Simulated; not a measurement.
# IrRh2: from a guess to a relaxed structure, part 4 of 4

The task: take a trial cell of IrRh2 to zero force and stress.

DFT PBE, scalar-relativistic, plane waves, PAW. The steps go on from the part before.

### 5 Relaxation on the finer mesh

The end of the coarse run is made exact in the group found at a tolerance of 0.06 Å and reduced to its primitive cell.

input.yaml reads:

```yaml
crystal:
  lattice:
    - [2.7493283103, 0.0, 0.0]
    - [-1.3746641552, 2.3809881601, 0.0]
    - [0.0, 0.0, 13.0713783545]
  atoms:
    - { symbol: Ir, position: [0.6666666667, 0.3333333333, 0.1674907121] }
    - { symbol: Ir, position: [0.6666666667, 0.3333333333, 0.8325092879] }
    - { symbol: Rh, position: [0.3333333333, 0.6666666667, 0.0] }
    - { symbol: Rh, position: [0.3333333333, 0.6666666667, 0.3331655549] }
    - { symbol: Rh, position: [0.3333333333, 0.6666666667, 0.6668344451] }
    - { symbol: Rh, position: [0.6666666667, 0.3333333333, 0.5] }
basis:
  ecutwfc: 420
kpoints:
  mp_grid: { grid: [18, 18, 4] }
hamiltonian:
  xc: pbe
scf:
  occupations: { method: gaussian, width: 0.1 }
output:
  forces: true
  stress: true
  eigenvalues: true
relax:
  adjacent_minimum: "off"
  f_tol: 0.01
  max_steps: 80
  cell: { stress_tol: 0.05 }
```

Run with:

```bash
$ dft run input.yaml --threads 1 --pin off --max-ram 2560MiB --backend cpu --events-out ev --progress --plain --runs-dir out
```

The program printed:

```text
Warning: RAYON_NUM_THREADS=1 ignored (pool sized by the plan → 1); use --threads N
Engine: dft, x86_64-unknown-linux-gnu
Pseudopotentials: kind: paw
Pseudopotential: Ir, paw, valence charge 17, recommended cutoff 420 eV (normal), Ir.paw
Pseudopotential: Rh, paw, valence charge 17, recommended cutoff 420 eV (normal), Rh.paw
Functional definition: PBE
  parameter kappa = 0.804
  parameter beta = 0.06672455060314922
  exchange = pbe_x(kappa = kappa, mu = beta*pi^2/3)
  correlation = pbe_c(beta = beta)
Crystal: 6 atoms, lattice volume = 85.567 Å³
Basis set: ecut = 420 eV, 1681 PW (Γ), exchange–correlation on 40×40×180 points (8 copies of the dense FFT grid, shifted against one another)
Bands: 62, of which v1, the nominal top of the filled ones, is band 51 counted from 1 (50 counted from 0)
Symmetry: 12 space group operations
Space group: P-6m2 (ITA 187), of the structure as read, at distance tolerance 4.4e-5 Å
k-points: 111 of 1296 (time reversal used)
Non-local potential: Ir, projectors of the file, l = 0: 3, l = 1: 2, l = 2: 2, l = 3: 1
Non-local potential: Rh, projectors of the file, l = 0: 3, l = 1: 2, l = 2: 2, l = 3: 1
PAW form: soft (Blöchl's): semilocal exchange-correlation on the pseudo side does not see the compensation charge
PAW one-centre angular grid: Ir, 590 points (default); XC on 64 Gauss nodes
PAW one-centre angular grid: Rh, 590 points (default); XC on 64 Gauss nodes
Initial density: superposition of atomic densities (neutral atoms: chi_scale 0, normalization atom), corrected by the library's trained network
Initial wavefunctions: pseudopotential atomic-orbital guess
Functional: x = pbe(κ = 0.804, μ = 0.2195149727645171), c = pbe(β = 0.06672455060314922)
SCF iter   1: F=—  HF=-49481.991799 eV  |F-HF|=—  |Δ(HF+E_count)|=         —  Δρ=9.77e-3  dr2=1.36e-1  ethr=1.77e-3  ⟨swp⟩=5.8  Hψ=22594  notcnv=0  defer=50
preconditioner: auto → Kerker (q_TF=auto, 2.809 Å⁻¹)  [metal: Δε(μ)=0.004 eV  Ē_g=6.845 eV  σ=0.100 eV  W_gap=0.02  n_scr=40 (ndim 8)  ℏωp=29.5 eV  f_vac=0.000  D(μ)=8.57/eV (n_scr^D=94)]
SCF iter   2: F=—  HF=-49481.995970 eV  |F-HF|=—  |Δ(HF+E_count)|=   4.17e-3  Δρ=5.22e-3  dr2=4.29e-2  ethr=1.34e-4  ⟨swp⟩=1.0  Hψ=7992  notcnv=0  defer=52
SCF iter   3: F=—  HF=-49481.997028 eV  |F-HF|=—  |Δ(HF+E_count)|=   1.06e-3  Δρ=6.45e-4  dr2=1.55e-3  ethr=4.20e-5  ⟨swp⟩=1.0  Hψ=6633  notcnv=0  defer=52
SCF iter   4: F=—  HF=-49481.996955 eV  |F-HF|=—  |Δ(HF+E_count)|=   7.34e-5  Δρ=2.06e-4  dr2=1.11e-4  ethr=1.52e-6  ⟨swp⟩=1.2  Hψ=6765  notcnv=0  defer=52
SCF iter   5: F=—  HF=-49481.996945 eV  |F-HF|=—  |Δ(HF+E_count)|=   9.89e-6  Δρ=6.12e-5  dr2=8.04e-6  ethr=1.09e-7  ⟨swp⟩=2.1  Hψ=8553  notcnv=0  defer=52
SCF iter   6: F=—  HF=-49481.996935 eV  |F-HF|=—  |Δ(HF+E_count)|=   1.03e-5  Δρ=1.78e-5  dr2=1.75e-7  ethr=7.89e-9  ⟨swp⟩=1.4  Hψ=7028  notcnv=0  defer=52
SCF iter   7: F=-49481.996935 eV  HF=-49481.996935 eV  |F-HF|=7.49e-9  |Δ(HF+E_count)|=   1.95e-9  Δρ=6.31e-6  dr2=1.64e-8  ethr=9.80e-11  ⟨swp⟩=8.1  Hψ=24366  notcnv=0
SCF 1 converged in 7 iterations: F = -49481.996935 eV  dr2 = 1.64e-8
relax step   1: F+E_penalty+E_count = -49481.99693476 eV  Δ(F+E_penalty+E_count) = +0.000e0 eV  max|allowed force component| = 5.058e-2 eV/Å  Δτ_max = 0.0000 Å  P = -0.174 GPa  Ω = 85.567 Å³  (7 SCF iters, dr2 threshold 1.00e-7 eV, accepted)
Crystal: 6 atoms, lattice volume = 85.207 Å³
Basis set: ecut = 420 eV, 1671 PW (Γ), exchange–correlation on 40×40×180 points (8 copies of the dense FFT grid, shifted against one another)
Initial density: handed on by an earlier stage of this run
Initial wavefunctions: those handed on with the density
iter 1 solved again at ethr=3.30e-5 eV; its pass at ethr=3.10e-3 eV (dr2=3.36e-2 eV) is discarded
SCF iter   1: F=—  HF=-49482.012163 eV  |F-HF|=—  |Δ(HF+E_count)|=         —  Δρ=5.08e-3  dr2=3.36e-2  ethr=3.30e-5  ⟨swp⟩=1.3  Hψ=31807  notcnv=0
preconditioner: auto → Kerker (q_TF=auto, 2.811 Å⁻¹)  [metal: Δε(μ)=0.002 eV  Ē_g=6.854 eV  σ=0.100 eV  W_gap=0.01  n_scr=28 (ndim 8)  ℏωp=29.6 eV  f_vac=0.000  D(μ)=7.86/eV (n_scr^D=94)]
SCF iter   2: F=—  HF=-49482.011308 eV  |F-HF|=—  |Δ(HF+E_count)|=   8.55e-4  Δρ=2.33e-3  dr2=9.58e-3  ethr=3.29e-5  ⟨swp⟩=1.0  Hψ=6882  notcnv=0
SCF iter   3: F=—  HF=-49482.011065 eV  |F-HF|=—  |Δ(HF+E_count)|=   2.43e-4  Δρ=3.62e-4  dr2=5.36e-4  ethr=9.39e-6  ⟨swp⟩=1.0  Hψ=6882  notcnv=0
SCF iter   4: F=—  HF=-49482.010972 eV  |F-HF|=—  |Δ(HF+E_count)|=   9.26e-5  Δρ=1.18e-4  dr2=1.65e-5  ethr=5.26e-7  ⟨swp⟩=1.0  Hψ=6882  notcnv=0
SCF iter   5: F=—  HF=-49482.010972 eV  |F-HF|=—  |Δ(HF+E_count)|=   2.71e-8  Δρ=2.54e-5  dr2=8.53e-6  ethr=1.62e-8  ⟨swp⟩=1.0  Hψ=6882  notcnv=0
SCF iter   6: F=-49482.010972 eV  HF=-49482.010972 eV  |F-HF|=1.82e-7  |Δ(HF+E_count)|=   1.24e-7  Δρ=1.18e-5  dr2=2.20e-7  ethr=5.88e-10  ⟨swp⟩=3.1  Hψ=22706  notcnv=0
the search or the solves at the SCF's close seem to have found levels that the self-consistency loop had missed (the run counts 1). By its estimate they hold under 1e-12 electrons; where the run keeps them, the occupations were computed again with them
SCF 2 converged in 6 iterations: F = -49482.010972 eV  dr2 = 2.20e-7
relax step   2: F+E_penalty+E_count = -49482.01097211 eV  Δ(F+E_penalty+E_count) = -1.404e-2 eV  max|allowed force component| = 3.552e-2 eV/Å  Δτ_max = 0.0033 Å  P = +0.801 GPa  Ω = 85.207 Å³  energy of the carried Pulay correction = +2.238e-4 eV  (6 SCF iters, dr2 threshold 6.00e-7 eV, accepted)
Crystal: 6 atoms, lattice volume = 85.554 Å³
Basis set: ecut = 420 eV, 1695 PW (Γ), exchange–correlation on 40×40×180 points (8 copies of the dense FFT grid, shifted against one another)
iter 1 solved again at ethr=1.24e-5 eV; its pass at ethr=3.10e-3 eV (dr2=1.27e-2 eV) is discarded
SCF iter   1: F=—  HF=-49482.015749 eV  |F-HF|=—  |Δ(HF+E_count)|=         —  Δρ=1.94e-3  dr2=1.25e-2  ethr=1.24e-5  ⟨swp⟩=1.6  Hψ=27339  notcnv=0
preconditioner: auto → Kerker (q_TF=auto, 2.809 Å⁻¹)  [metal: Δε(μ)=0.005 eV  Ē_g=6.824 eV  σ=0.100 eV  W_gap=0.03  n_scr=28 (ndim 8)  ℏωp=29.5 eV  f_vac=0.000  D(μ)=8.03/eV (n_scr^D=94)]
SCF iter   2: F=—  HF=-49482.015563 eV  |F-HF|=—  |Δ(HF+E_count)|=   1.86e-4  Δρ=8.95e-4  dr2=3.56e-3  ethr=1.22e-5  ⟨swp⟩=1.0  Hψ=6882  notcnv=0
SCF iter   3: F=—  HF=-49482.015505 eV  |F-HF|=—  |Δ(HF+E_count)|=   5.75e-5  Δρ=1.40e-4  dr2=1.95e-4  ethr=3.49e-6  ⟨swp⟩=1.0  Hψ=6882  notcnv=0
SCF iter   4: F=—  HF=-49482.015440 eV  |F-HF|=—  |Δ(HF+E_count)|=   6.52e-5  Δρ=4.08e-5  dr2=5.98e-6  ethr=1.91e-7  ⟨swp⟩=1.0  Hψ=6882  notcnv=0
SCF iter   5: F=—  HF=-49482.015440 eV  |F-HF|=—  |Δ(HF+E_count)|=   2.46e-7  Δρ=1.47e-5  dr2=2.23e-6  ethr=5.86e-9  ⟨swp⟩=1.1  Hψ=6893  notcnv=0
SCF iter   6: F=-49482.015440 eV  HF=-49482.015440 eV  |F-HF|=3.25e-8  |Δ(HF+E_count)|=   5.29e-8  Δρ=4.75e-6  dr2=3.94e-8  ethr=5.88e-10  ⟨swp⟩=2.3  Hψ=20017  notcnv=0
SCF 3 converged in 6 iterations: F = -49482.015440 eV  dr2 = 3.94e-8
relax step   3: F+E_penalty+E_count = -49482.01543968 eV  Δ(F+E_penalty+E_count) = -4.468e-3 eV  max|allowed force component| = 7.844e-3 eV/Å  Δτ_max = 0.0014 Å  P = -0.341 GPa  Ω = 85.554 Å³  energy of the carried Pulay correction = +7.691e-6 eV  (6 SCF iters, dr2 threshold 6.00e-7 eV, accepted)
[... 11 lines left out ...]
relax step   4: F+E_penalty+E_count = -49482.01561293 eV  Δ(F+E_penalty+E_count) = -1.733e-4 eV  max|allowed force component| = 6.666e-3 eV/Å  Δτ_max = 0.0011 Å  P = +0.132 GPa  Ω = 85.415 Å³  energy of the carried Pulay correction = +9.403e-5 eV  (6 SCF iters, dr2 threshold 3.17e-7 eV, accepted)
[... 12 lines left out ...]
relax step   5: F+E_penalty+E_count = -49482.01561414 eV  Δ(F+E_penalty+E_count) = -1.215e-6 eV  max|allowed force component| = 3.548e-4 eV/Å  Δτ_max = 0.0005 Å  P = -0.001 GPa  Ω = 85.454 Å³  energy of the carried Pulay correction = +7.032e-5 eV  (6 SCF iters, dr2 threshold 9.90e-8 eV, accepted)
Initial wavefunctions: pseudopotential atomic-orbital guess (no wavefunctions were taken with the density)
iter 1 solved again at ethr=6.69e-8 eV; its pass at ethr=3.10e-3 eV (dr2=6.83e-5 eV) is discarded
SCF iter   1: F=—  HF=-49482.015471 eV  |F-HF|=—  |Δ(HF+E_count)|=         —  Δρ=2.75e-4  dr2=1.51e-6  ethr=6.69e-8  ⟨swp⟩=3.1  Hψ=38650  notcnv=0
preconditioner: auto → Kerker (q_TF=auto, 2.810 Å⁻¹)  [metal: Δε(μ)=0.003 eV  Ē_g=6.834 eV  σ=0.100 eV  W_gap=0.02  n_scr=28 (ndim 8)  ℏωp=29.5 eV  f_vac=0.000  D(μ)=8.03/eV (n_scr^D=94)]
SCF iter   2: F=—  HF=-49482.015511 eV  |F-HF|=—  |Δ(HF+E_count)|=   4.02e-5  Δρ=1.40e-4  dr2=3.73e-7  ethr=1.48e-9  ⟨swp⟩=1.6  Hψ=7064  notcnv=0
SCF iter   3: F=—  HF=-49482.015545 eV  |F-HF|=—  |Δ(HF+E_count)|=   3.37e-5  Δρ=4.11e-6  dr2=2.21e-9  ethr=3.66e-10  ⟨swp⟩=1.2  Hψ=6978  notcnv=0
SCF iter   4: F=—  HF=-49482.015545 eV  |F-HF|=—  |Δ(HF+E_count)|=   1.80e-8  Δρ=7.37e-7  dr2=1.07e-10  ethr=2.17e-12  ⟨swp⟩=2.0  Hψ=11084  notcnv=0
iter 5 did not close the SCF: its close was put off for the readings that it lacked (scf_convergence_deferred on its scf_iter line)
SCF iter   5: F=-49482.015545 eV  HF=-49482.015545 eV  |F-HF|=1.46e-11  |Δ(HF+E_count)|=  1.46e-11  Δρ=1.47e-7  dr2=9.12e-12  ethr=1.00e-12  ⟨swp⟩=1.0  Hψ=6882  notcnv=0
iter 6 did not close the SCF: its close was put off for the readings that it lacked (scf_convergence_deferred on its scf_iter line)
SCF iter   6: F=-49482.015545 eV  HF=-49482.015545 eV  |F-HF|=0.00e0  |Δ(HF+E_count)|=  1.46e-11  Δρ=3.86e-8  dr2=9.13e-13  ethr=1.00e-12  ⟨swp⟩=1.0  Hψ=6882  notcnv=0
iter 7 did not close the SCF: its close was put off for the readings that it lacked (scf_convergence_deferred on its scf_iter line)
SCF iter   7: F=-49482.015545 eV  HF=-49482.015545 eV  |F-HF|=0.00e0  |Δ(HF+E_count)|=    0.00e0  Δρ=8.39e-9  dr2=1.87e-13  ethr=1.00e-12  ⟨swp⟩=1.0  Hψ=6882  notcnv=0
iter 8 did not close the SCF: its close was put off for the readings that it lacked (scf_convergence_deferred on its scf_iter line)
SCF iter   8: F=-49482.015545 eV  HF=-49482.015545 eV  |F-HF|=7.28e-12  |Δ(HF+E_count)|=  7.28e-12  Δρ=2.32e-9  dr2=2.61e-14  ethr=1.00e-12  ⟨swp⟩=1.0  Hψ=6882  notcnv=0
SCF iter   9: F=-49482.015545 eV  HF=-49482.015545 eV  |F-HF|=0.00e0  |Δ(HF+E_count)|=    0.00e0  Δρ=6.87e-10  dr2=2.04e-15  ethr=1.00e-12  ⟨swp⟩=1.0  Hψ=14208  notcnv=0
SCF 6 converged in 9 iterations: F = -49482.015545 eV  dr2 = 2.04e-15
relax step   6: F+E_penalty+E_count = -49482.01554521 eV  Δ(F+E_penalty+E_count) = +6.893e-5 eV  max|allowed force component| = 3.095e-4 eV/Å  Δτ_max = 0.0000 Å  P = -0.001 GPa  Ω = 85.454 Å³  stress off target by 4.45e-3 GPa  SCF on the basis re-selected at this cell (its energy is not comparable with the rows above)  (9 SCF iters)
basis re-selected at this cell: Δ(F+E_penalty+E_count) = +6.893e-5 eV, ΔP = -0.000 GPa vs the last step (what re-selecting the basis moved, of the pressure what is left beyond the Pulay correction that the steps carried, after the strain that the cell walked since its last selection, with what the two solves' SCF thresholds leave and, on support functions, any second-order correction that the steps lacked; it is no measure of the basis error at this ecutwfc). This SCF's stress stands 4.45e-3 GPa from its target on what of the cell is left free (relax.cell.stress_tol is 5.00e-2 GPa) and its largest allowed force component is 3.09e-4 eV/Å (relax.f_tol is 1.00e-2 eV/Å): within both
SCF converged after 9 iterations
Free energy (F): -49482.015545 eV
Harris-Foulkes:  -49482.015545 eV  (|F-HF|=0.00e0)
Internal energy: -49481.975410 eV  (E = F + TS)
E sigma→0 (E₀):  -49481.995478 eV
Entropy (-TS):   -0.040135 eV (-6.689 meV/atom)
Fermi energy:    22.890193 eV
--- Per-component energies (eV) ---
  E_band       = -569.565436
  E_kinetic    = 3535.671868
  E_local      = -8571.804871  (includes V_loc(G=0)·N_el)
  E_nonlocal   = 1563.679369
  E_hartree    = 3081.784397
  E_xc         = -1422.384137
  E_vxc        = -1712.934765  (∫ρ·V_xc dr)
  E_paw        = -32794.197594  (= ΣΔE_a)
  E_vpaw       = -1547.749414  (= ΣTr[D̂ρ^β])
  E_aug_tail   = 0.003585  (compensation charges beyond the density's cutoff)
  E_ewald      = -14874.728026
  E_smearing   = -0.040135  (= −TS)
  E_closure    = -0.000000  (closes the sum)
  Σ components = -49482.015545   (vs F -49482.015545, Δ=0.00e0)
--- Forces (eV/Å), atoms counted from 1 ---
  atom   1  Ir     0.00000000     0.00000000    -0.00000003
  atom   2  Ir     0.00000000     0.00000000     0.00000003
  atom   3  Rh    -0.00000000    -0.00000000     0.00000000
  atom   4  Rh    -0.00000000     0.00000000     0.00030946
  atom   5  Rh    -0.00000000     0.00000000    -0.00030946
  atom   6  Rh     0.00000000     0.00000000     0.00000000
  max |Σ_I F_I| component: 3.70e-17 eV/Å
--- Stress (GPa, compression-positive) ---
        0.000006      -0.000000       0.000000
       -0.000000       0.000006       0.000000
        0.000000       0.000000      -0.004454
  P = ⅓ Tr σ = -0.0015 GPa (-0.015 kbar)
--- Band table (eV; the first three rows and the last of 111) ---
  k-point 0: bands = ["-69.8639", "-69.8639", "-56.0623", "-56.0208", "-56.0123", "-55.8634", "-26.7779", "-26.7577", "-26.4426", "-26.4426", "-26.4422", "-26.4422", "-24.1067", "-23.9881", "-23.9428", "-23.6631", "-23.6631", "-23.6190", "-23.6190", "-23.6103", "-23.6103", "-23.6051", "-23.4785", "-23.4785", "13.3608", "14.0049", "15.6964", "16.2352", "16.5049", "16.9954", "19.2341", "19.2882", "19.2882", "19.3141", "19.3955", "19.3955", "19.7465", "19.7465", "19.7539", "19.8952", "19.8952", "19.9938", "19.9938", "20.3485", "20.3485", "20.4643", "20.4762", "20.8832", "20.8832", "21.8116", "21.8116", "21.8194", "21.8194", "22.8165", "22.8165", "22.9745", "22.9745", "23.0982", "23.0982", "23.1824", "30.8620", "34.8853"]
  k-point 1: bands = ["-69.8639", "-69.8639", "-56.0623", "-56.0208", "-56.0123", "-55.8634", "-26.7779", "-26.7577", "-26.4426", "-26.4426", "-26.4422", "-26.4422", "-24.1056", "-23.9929", "-23.9390", "-23.6631", "-23.6631", "-23.6190", "-23.6190", "-23.6103", "-23.6103", "-23.6052", "-23.4785", "-23.4785", "13.3815", "13.9616", "15.7347", "16.2210", "16.5634", "16.9597", "19.2108", "19.2947", "19.2947", "19.3723", "19.3970", "19.3970", "19.7032", "19.7295", "19.7295", "19.8512", "19.8512", "19.8650", "20.0586", "20.0586", "20.3235", "20.3235", "20.9685", "20.9685", "21.2979", "21.4913", "21.4913", "22.1296", "22.1296", "22.7105", "22.7105", "22.9041", "23.0132", "23.0132", "23.1034", "23.1034", "31.2375", "33.5618"]
  k-point 2: bands = ["-69.8639", "-69.8638", "-56.0623", "-56.0208", "-56.0123", "-55.8634", "-26.7778", "-26.7577", "-26.4426", "-26.4426", "-26.4421", "-26.4421", "-24.1043", "-23.9972", "-23.9357", "-23.6631", "-23.6631", "-23.6190", "-23.6190", "-23.6103", "-23.6103", "-23.6053", "-23.4785", "-23.4785", "13.4050", "13.9167", "15.7717", "16.2073", "16.6418", "16.9044", "19.2349", "19.3018", "19.3018", "19.3935", "19.3979", "19.3979", "19.5252", "19.7159", "19.7159", "19.7624", "19.8201", "19.8201", "20.1176", "20.1176", "20.2887", "20.2887", "21.1567", "21.1567", "21.2284", "21.2284", "22.0256", "22.3294", "22.3294", "22.3414", "22.5708", "22.5708", "23.0346", "23.0346", "23.1091", "23.1091", "32.1420", "32.3081"]
  k-point 110: bands = ["-69.8187", "-69.8187", "-55.9932", "-55.9433", "-55.9433", "-55.8030", "-26.8475", "-26.8412", "-26.8374", "-26.8358", "-26.6718", "-26.6649", "-24.0046", "-23.9953", "-23.9890", "-23.9874", "-23.9745", "-23.9424", "-23.9420", "-23.9308", "-23.8768", "-23.7872", "-23.7106", "-23.6360", "17.0932", "17.3999", "17.5787", "17.6178", "17.8561", "17.9025", "17.9418", "18.2244", "18.3954", "18.3993", "18.5489", "18.9789", "19.0737", "19.4940", "19.5223", "19.5903", "19.6393", "19.7629", "20.8296", "20.8371", "21.0119", "21.0822", "22.5710", "22.6025", "22.8087", "22.8514", "22.8893", "23.0381", "23.0505", "23.2349", "27.7846", "28.5292", "29.3783", "29.4121", "29.5631", "29.5732", "29.8750", "30.3645"]
--- Relaxed structure (5 steps of the walk, 5 accepted, 1 SCFs on fresh bases) ---
  F+E_penalty+E_count = -49482.01554521 eV   max|allowed force component| = 3.095e-4 eV/Å   (the final SCF, on the basis selected at the relaxed cell)
  cell:  # Å, volume = 85.4536 Å³
    - [2.731433807923618, 2.867954443753184e-11, 0.0]
    - [-1.3657169039866461, 2.365491066403178, 0.0]
    - [0.0, 0.0, 13.225691113264036]
  atoms:
    - { symbol: Ir, position: [0.6666666666666666, 0.3333333333333332, 0.16729518789738287] }
    - { symbol: Ir, position: [0.6666666666666666, 0.3333333333333332, 0.8327048121026172] }
    - { symbol: Rh, position: [0.33333333333333326, 0.6666666666666667, 2.76482490492227e-21] }
    - { symbol: Rh, position: [0.33333333333333326, 0.6666666666666667, 0.33318339450212325] }
    - { symbol: Rh, position: [0.33333333333333326, 0.6666666666666667, 0.6668166054978768] }
    - { symbol: Rh, position: [0.6666666666666666, 0.3333333333333332, 0.5] }
```

It took 4.6 min on 1 thread of Intel Xeon Platinum 8259CL at 2.50GHz (Skylake/Cascade Lake), shared host; peak memory 0.73 GiB.

The steps of the relaxation:

| step | E - E(step 1) (eV/cell) | largest force component (eV/Å) | pressure (GPa) | volume (Å³) |
| --- | --- | --- | --- | --- |
| 1 | 0.0000 | 0.0506 | -0.17 | 85.57 |
| 2 | -0.0140 | 0.0355 | 0.80 | 85.21 |
| 3 | -0.0185 | 0.0078 | -0.34 | 85.55 |
| 4 | -0.0187 | 0.0067 | 0.13 | 85.42 |
| 5 | -0.0187 | 0.0004 | 0.00 | 85.45 |
| 6 | -0.0186 | 0.0003 | 0.00 | 85.45 |

Step 1 is the start. Step 6 repeats the geometry before it on a plane-wave basis chosen anew for that cell, so its energy need not be comparable with the rows above.

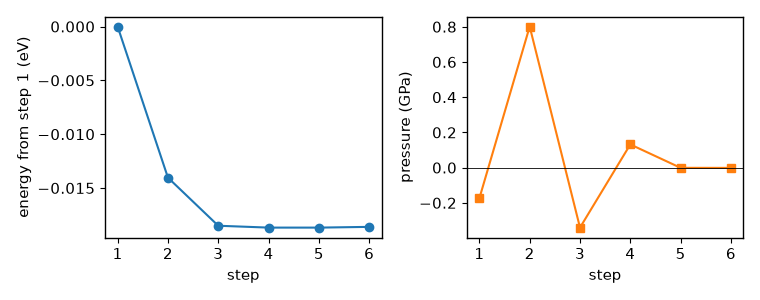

Energy and pressure along the relaxation.

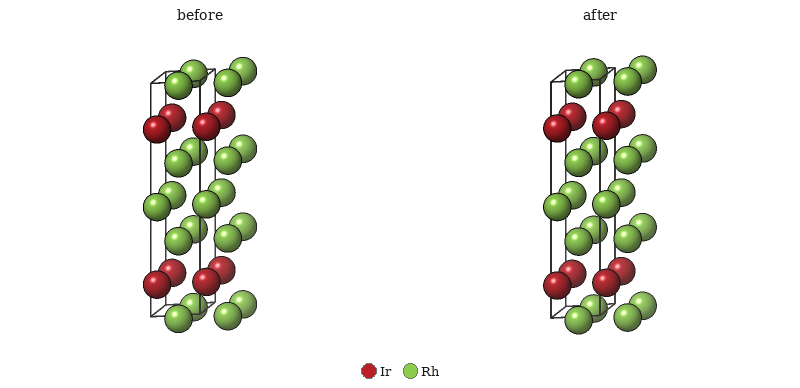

The structure before (left) and after (right) the relaxation, drawn at the same scale.

|  | before | after | change |
| --- | --- | --- | --- |
| a (Å) | 2.749 | 2.731 | -0.7 % |
| b (Å) | 2.749 | 2.731 | -0.7 % |
| c (Å) | 13.071 | 13.226 | +1.2 % |
| volume (Å³/atom) | 14.26 | 14.24 | -0.1 % |
| shortest distance (Å) | 2.685 | 2.702 | +0.6 % |
| space group (0.01 Å) | P-6m2 | P-6m2 | same |

The run keeps the 12 symmetry operations of the start, so it could not have lowered the symmetry.

### 6 Results

The summary covers parts 1 to 4. Changes of volume or cell count from the first structure of part 1.

```
                              quantity                                                                        value
symmetry at the end (tolerance 0.05 Å)                                                  space group P-6m2 (No. 187)
                     conventional cell  a = 2.731 Å, b = 2.731 Å, c = 13.226 Å, α = 90.00°, β = 90.00°, γ = 120.00°
                                volume                                                                14.24 Å³/atom
              energy over the elements                                                                +0.03 eV/atom
                       gap on the mesh                                                                 none (metal)
```

In words: The space group P-6m2 (No. 187) is kept, and the volume per atom grows by 3.3 % from the first guess. The formation energy of this structure is too near zero to say whether it is bound against the elements. No finished test with a distortion of lower symmetry is shown, so the end may be a saddle point. Spin-orbit coupling is left out for Ir. Other magnetic orders were not searched.
